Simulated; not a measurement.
## Electronic structure of AlBH$_{4}$ in real space

Input file:

```
crystal:
  periodic: [false, false, false]
  atoms:
    - {symbol: B, position_ang: [0.032302, 0.978605, -0.036308]}
    - {symbol: Al, position_ang: [-0.037349, -1.133578, 0.042075]}
    - {symbol: H, position_ang: [-1.334687, -1.929837, -0.429934]}
    - {symbol: H, position_ang: [1.205462, -1.977142, 0.574764]}
    - {symbol: H, position_ang: [0.423505, 1.582542, -0.997264]}
    - {symbol: H, position_ang: [-0.315837, 1.676447, 0.876399]}
basis:
  gaussian: {orbitals: def2-TZVPP}
hamiltonian: {xc: pbe0, dispersion: d4}
output: {orbitals: {seedname: orbitals}}
```

Command:

```sh
dft run in.yaml --threads 2 --pin off --events-out ev --progress --plain --max-ram 4352MiB
```

Geometry: PBE0-D4/def2-TZVP.

Computed with RKS PBE0-D4/def2-TZVPP.

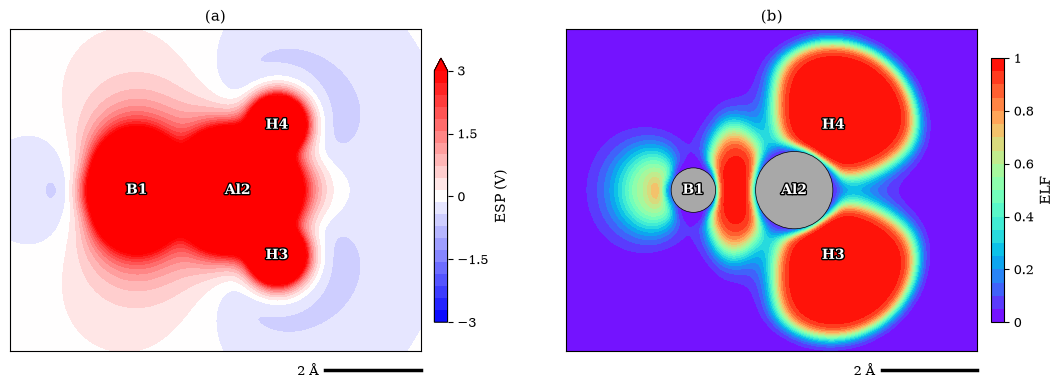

Figure 1. (a) electrostatic potential; (b) ELF on the plane of atoms H3, Al2 and H4. Grey discs cover the atomic cores in the ELF map.

### What does the map show?

The section cuts through B, Al and H sites.
Al–B (2.11 Å): the ELF peaks at about 1 between the atoms, as expected for a covalent bond.
Al–H (1.59 Å): the ELF climbs to about 1 towards the hydrogen.
In this plane, outside the dense part of the molecule, the potential is most negative (−0.5 V) near H3 and H4.

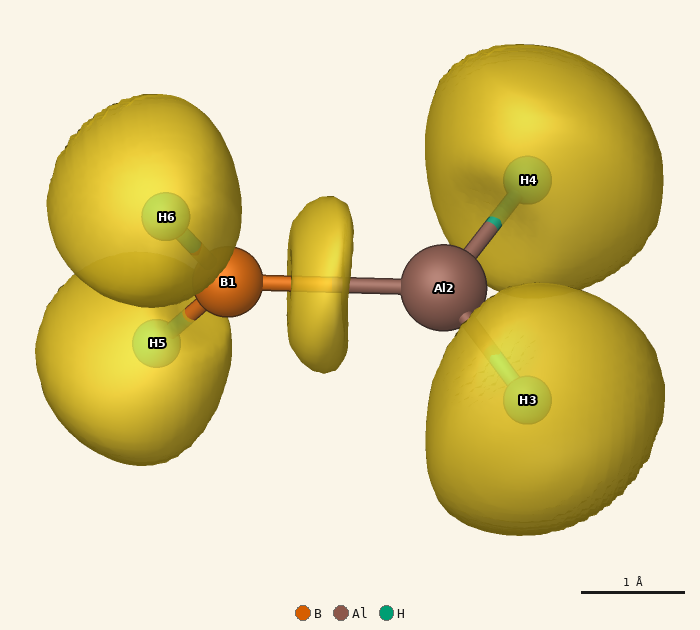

Figure 2. Isosurface of the electron localisation function at 0.9 (yellow), seen at an oblique angle. Core shells and regions of very low density are left out.

### What do the ELF domains correspond to?

The ELF exceeds this value in one region between bonded Al–B atoms (shared pairs) and four regions around hydrogen nuclei.


 B–H (1.20 Å): the ELF climbs to about 1 towards the hydrogen (a covalent bond by its length).

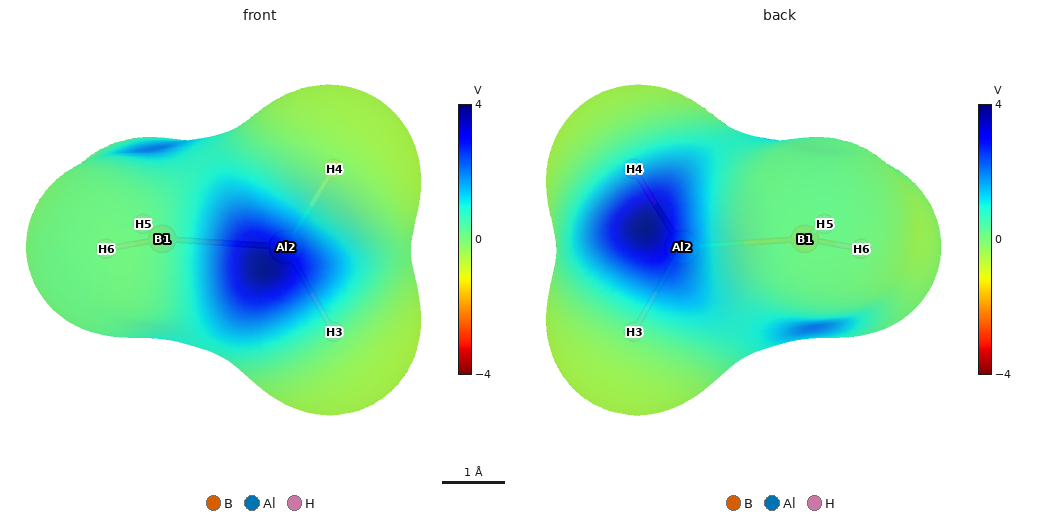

Figure 3. The molecular electrostatic potential painted on the density surface at 0.002 e/bohr³, seen from the front and from behind; the colour scale runs from red (negative) to blue (positive).

### Where is the surface potential most negative and most positive?

The most negative region (about −0.5 V, or −12 kcal/mol for a unit charge) lies over H3 and H4, the most positive (about +3.8 V, or +88 kcal/mol for a unit charge) over Al2.

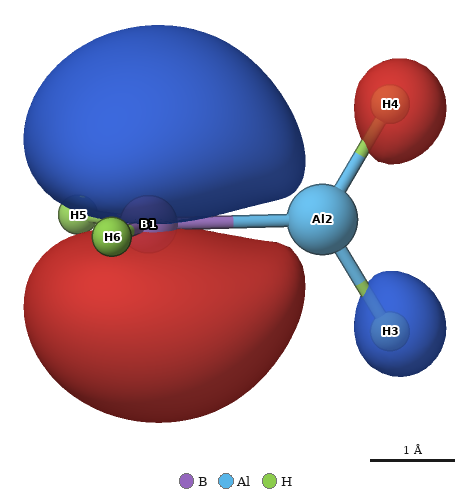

Figure 4. One frontier orbital at ±0.08 Å⁻³ᐟ² (blue and red are the two phases), seen at a tilt.

### Which orbital is it: HOMO or LUMO?

The LUMO, at −2.35 eV. Its weight (Hirshfeld) is mainly on B1 (about 65 %), Al2 (about 20 %), H6 (about 5 %) and H5 (about 5 %).

Run time: the PBE0-D4/def2-TZVPP run behind this (6 atoms in its input) took 1.5 s of wall time on 2 threads of Intel Xeon Platinum 8259CL. The host was shared, so the time is rough. The program was a development build.
